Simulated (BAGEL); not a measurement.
# HF/cc-pVDZ (density fitting with qzvpp-jkfit) run of Si3H8 (Si(SiH3)2H2)

What is the energy change on altering one bond length of Si3H8 (Si(SiH3)2H2) at HF/cc-pVDZ (density fitting with qzvpp-jkfit)? 

The results are computed with BAGEL 1.2.2.

2 further runs of the same task are left out: 2 set aside as unsound or not needed.

**1. The system as given**

Si3H8: 11 atoms, total charge 0, spin state singlet. As SMILES, `[H][Si]([H])([SiH3])[SiH3]`. The coordinates come from a GFN2-xTB relaxation.

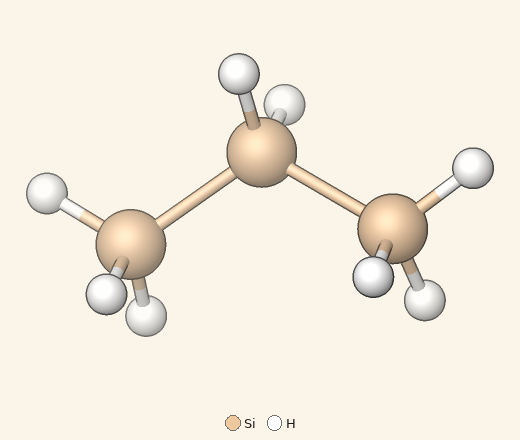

Viewed from a chosen angle; silicon light orange, hydrogen white.

**2. A single-point energy at HF/cc-pVDZ (density fitting with qzvpp-jkfit)**

input.json reads:

```json
{ "bagel": [

{
  "title": "molecule",
  "basis": "cc-pvdz.json",
  "df_basis": "qzvpp-jkfit",
  "angstrom": true,
  "geometry": [
    { "atom": "Si", "xyz": [   -0.736800,    0.003350,   -0.522300 ] },
    { "atom": "Si", "xyz": [   -0.862030,   -0.016470,    1.788900 ] },
    { "atom": "H", "xyz": [   -0.286800,   -1.242650,    2.349110 ] },
    { "atom": "H", "xyz": [   -2.220600,    0.081010,    2.326940 ] },
    { "atom": "H", "xyz": [   -0.109270,    1.097380,    2.373740 ] },
    { "atom": "Si", "xyz": [    1.402940,    0.014150,   -1.405390 ] },
    { "atom": "H", "xyz": [    2.140680,   -1.199470,   -1.043110 ] },
    { "atom": "H", "xyz": [    2.187030,    1.142290,   -0.893750 ] },
    { "atom": "H", "xyz": [    1.459060,    0.105200,   -2.866260 ] },
    { "atom": "H", "xyz": [   -1.487810,    1.159150,   -1.043480 ] },
    { "atom": "H", "xyz": [   -1.486400,   -1.143950,   -1.064400 ] }
  ]
},
{
  "title": "hf"
},
{
  "title": "print",
  "file": "orbitals.molden",
  "orbitals": true
}

]}
```

The basis set cc-pVDZ is read from a file made from the Basis Set Exchange's data (not shown).

Launch:

```console
$ BAGEL_NUM_THREADS=1 BAGEL input.json > input.out
```

Log:

```text
* using 1 threads per process

  ===============================================================
  ===============================================================

  *** Geometry ***

  { "atom" : "Si", "xyz" : [     -1.392350,      0.006331,     -0.987004 ] },
  { "atom" : "Si", "xyz" : [     -1.629001,     -0.031124,      3.380531 ] },
  { "atom" : "H", "xyz" : [     -0.541973,     -2.348268,      4.439175 ] },
  { "atom" : "H", "xyz" : [     -4.196326,      0.153087,      4.397279 ] },
  { "atom" : "H", "xyz" : [     -0.206490,      2.073748,      4.485718 ] },
  { "atom" : "Si", "xyz" : [      2.651172,      0.026740,     -2.655802 ] },
  { "atom" : "H", "xyz" : [      4.045299,     -2.266670,     -1.971192 ] },
  { "atom" : "H", "xyz" : [      4.132888,      2.158615,     -1.688943 ] },
  { "atom" : "H", "xyz" : [      2.757224,      0.198799,     -5.416446 ] },
  { "atom" : "H", "xyz" : [     -2.811553,      2.190476,     -1.971891 ] },
  { "atom" : "H", "xyz" : [     -2.808889,     -2.161752,     -2.011424 ] },

  Number of auxiliary basis functions:      528

  Since a DF basis is specified, we compute 2- and 3-index integrals:
    o Being stored without compression. Storage requirement is 0.037 GB

  Number of basis functions:       94
  Number of electrons      :       50

    * METHOD: MOLECULE                             0.82

  *** RHF ***

  === Nuclear Repulsion ===
   193.9257468405

      * DIIS with orbital gradients will be used.

  === RHF iteration (cc-pvdz.json) ===
      0       -871.34543281          0.00792685           0.21
      1       -871.42339490          0.00265674           0.17
      2       -871.43079059          0.00072310           0.19
      3       -871.43130498          0.00009350           0.20
      4       -871.43132153          0.00002095           0.23
      5       -871.43132234          0.00000322           0.18
      6       -871.43132236          0.00000080           0.20
      7       -871.43132236          0.00000018           0.19
      8       -871.43132236          0.00000004           0.20
      9       -871.43132236          0.00000001           0.19
    * SCF iteration converged.

    * Permanent dipole moment:
           (    0.053382,    -0.002647,     0.037797) a.u.

    * METHOD: HF                                   2.39

    * METHOD: PRINT                                0.03

  ===============================================================
```

Run time: 4.2 s. Hardware: 1 thread of Intel Xeon at 2.50GHz (Skylake/Cascade Lake), shared host.

**3. The distorted shape, same level**

calc.json reads:

```json
{ "bagel" : [

{
  "title" : "molecule",
  "basis" : "cc-pvdz.json",
  "df_basis" : "qzvpp-jkfit",
  "angstrom" : true,
  "geometry" : [
    { "atom" : "Si", "xyz" : [   -0.361996,    0.577007,   -0.251247 ] },
    { "atom" : "Si", "xyz" : [   -0.487226,    0.557187,    2.059953 ] },
    { "atom" : "H", "xyz" : [    0.088004,   -0.668993,    2.620163 ] },
    { "atom" : "H", "xyz" : [   -1.845796,    0.654667,    2.597993 ] },
    { "atom" : "H", "xyz" : [    0.265534,    1.671037,    2.644793 ] },
    { "atom" : "Si", "xyz" : [    1.777744,    0.587807,   -1.134337 ] },
    { "atom" : "H", "xyz" : [    2.515484,   -0.625813,   -0.772057 ] },
    { "atom" : "H", "xyz" : [    2.561834,    1.715947,   -0.622697 ] },
    { "atom" : "H", "xyz" : [    1.833864,    0.678857,   -2.595207 ] },
    { "atom" : "H", "xyz" : [   -1.113006,    1.732807,   -0.772427 ] },
    { "atom" : "H", "xyz" : [   -1.486400,   -1.143950,   -1.064400 ] }
  ]
},
{
  "title" : "hf"
},
{
  "title" : "print",
  "file" : "orbitals.molden",
  "orbitals" : true
}

]}
```

The basis set cc-pVDZ is read from a file made from the Basis Set Exchange's data (not shown).

Launch:

```console
$ BAGEL_NUM_THREADS=1 BAGEL calc.json > calc.out
```

Log:

```text
* using 1 threads per process

  ===============================================================
  ===============================================================

  *** Geometry ***

  { "atom" : "Si", "xyz" : [     -0.684073,      1.090385,     -0.474788 ] },
  { "atom" : "Si", "xyz" : [     -0.920724,      1.052931,      3.892747 ] },
  { "atom" : "H", "xyz" : [      0.166303,     -1.264214,      4.951390 ] },
  { "atom" : "H", "xyz" : [     -3.488049,      1.237141,      4.909495 ] },
  { "atom" : "H", "xyz" : [      0.501787,      3.157802,      4.997934 ] },
  { "atom" : "Si", "xyz" : [      3.359449,      1.110794,     -2.143586 ] },
  { "atom" : "H", "xyz" : [      4.753576,     -1.182615,     -1.458976 ] },
  { "atom" : "H", "xyz" : [      4.841165,      3.242670,     -1.176727 ] },
  { "atom" : "H", "xyz" : [      3.465501,      1.282854,     -4.904230 ] },
  { "atom" : "H", "xyz" : [     -2.103277,      3.274531,     -1.459675 ] },
  { "atom" : "H", "xyz" : [     -2.808889,     -2.161752,     -2.011424 ] },

  Number of auxiliary basis functions:      528

  Since a DF basis is specified, we compute 2- and 3-index integrals:
    o Being stored without compression. Storage requirement is 0.037 GB

  Number of basis functions:       94
  Number of electrons      :       50

    * METHOD: MOLECULE                             0.78

  *** RHF ***

  === Nuclear Repulsion ===
   191.3882247044

      * DIIS with orbital gradients will be used.

  === RHF iteration (cc-pvdz.json) ===
      0       -871.26715821          0.00801951           0.25
      1       -871.34873150          0.00279299           0.22
      2       -871.35696801          0.00090866           0.24
      3       -871.35782493          0.00009599           0.18
      4       -871.35784295          0.00002487           0.18
      5       -871.35784406          0.00000447           0.17
      6       -871.35784409          0.00000101           0.18
      7       -871.35784409          0.00000021           0.19
      8       -871.35784409          0.00000006           0.17
      9       -871.35784409          0.00000001           0.23
     10       -871.35784409          0.00000000           0.21
    * SCF iteration converged.

    * Permanent dipole moment:
           (   -0.293156,    -0.440419,    -0.211970) a.u.

    * METHOD: HF                                   2.74

    * METHOD: PRINT                                0.02

  ===============================================================
```

It took 4.2 s on 1 thread of Intel Xeon at 2.50GHz (Skylake/Cascade Lake), shared host.

**4. Results**

Level: HF/cc-pVDZ (density fitting with qzvpp-jkfit).

| quantity | value |
| --- | --- |
| first shape: total energy | -871.43132 Eh |
| first shape: dipole moment | 0.17 D |
| first shape: HOMO energy | -10.88 eV |
| first shape: LUMO energy | 2.98 eV |
| first shape: HOMO–LUMO gap | 13.86 eV |
| distorted shape: total energy | -871.35784 Eh |
| distorted shape: dipole moment | 1.45 D |
| distorted shape: HOMO energy | -10.13 eV |
| distorted shape: LUMO energy | 1.47 eV |
| distorted shape: HOMO–LUMO gap | 11.60 eV |
| energy change with the Si1–H11 bond stretched from 1.474 to 2.211 Å | 1.999 eV |

In words: With the Si1–H11 bond stretched from 1.474 to 2.211 Å the energy rises by 2.00 eV (193 kJ/mol). The first shape isn't relaxed at this level, so the change isn't measured from a minimum.
